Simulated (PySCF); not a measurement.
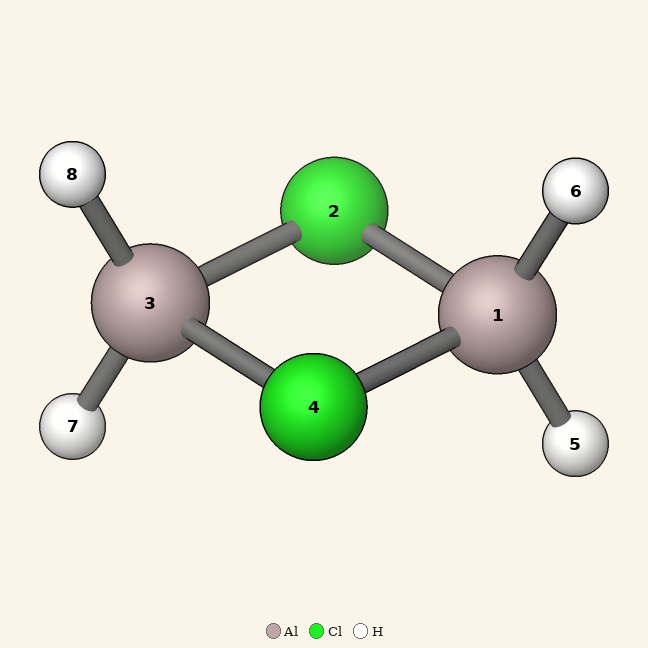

Numbered structure. The geometry was computed by an optimisation with GFN2-xTB. No frequency run is at hand to confirm it as a minimum.

Estimate the angles Cl2–Al1–Cl4, Cl2–Al1–H5, H5–Al1–H6, Al1–Cl2–Al3.

```
      angle  degrees
Cl2–Al1–Cl4     89.6
 Cl2–Al1–H5    108.8
  H5–Al1–H6    126.0
Al1–Cl2–Al3     90.4
```

Time and hardware: the TDDFT CAM-B3LYP/def2-SVPD run behind this (8 atoms in its input) took 8 s of wall time on one thread (processor not recorded).
